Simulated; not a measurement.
C$_{14}$H$_{30}$FeN$_{4}$ (Fe(fmdiPr)2) (quintet), 49 atoms.

Geometry: r2SCAN-D4/def2-SVP.

Theory: UKS PBE0-D4/def2-TZVP.

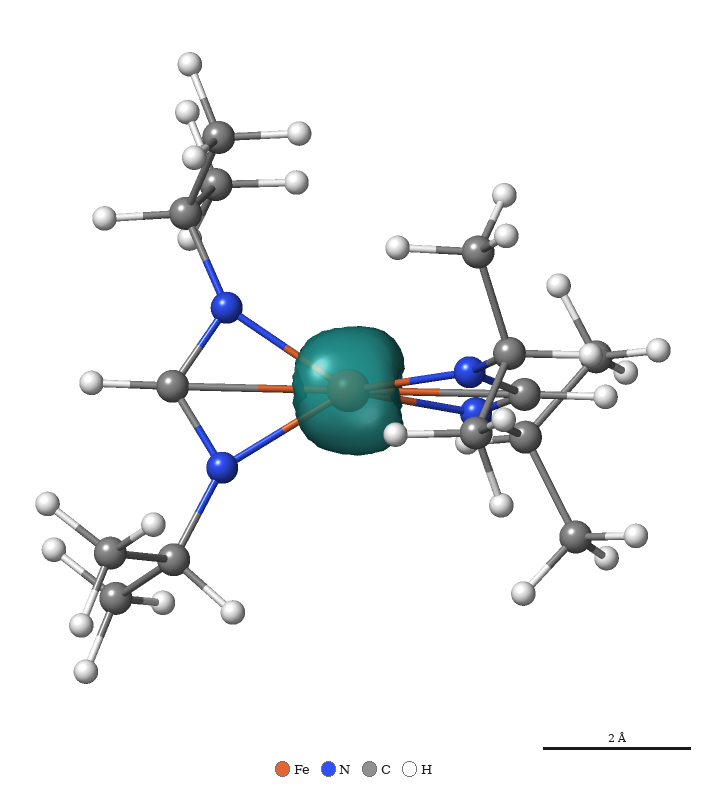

C$_{14}$H$_{30}$FeN$_{4}$ (Fe(fmdiPr)2) (quintet). Isosurfaces of the spin density (α minus β) at +0.2 (teal) and −0.2 e/Å³ (pink), seen at an oblique angle.

> Where is the unpaired spin?

The unpaired spin (4 electrons) lies mostly on Fe1 (about 3.7), in electrons by Hirshfeld's partition. Only one sign reaches the isovalue.

Cost: the PBE0-D4/def2-TZVP single point behind this (49 atoms in its input) took 28 s of wall time on one NVIDIA H100 GPU, with 2 threads of AMD EPYC 7R13. The host and GPU were shared, so the time is rough. The program was a development build.
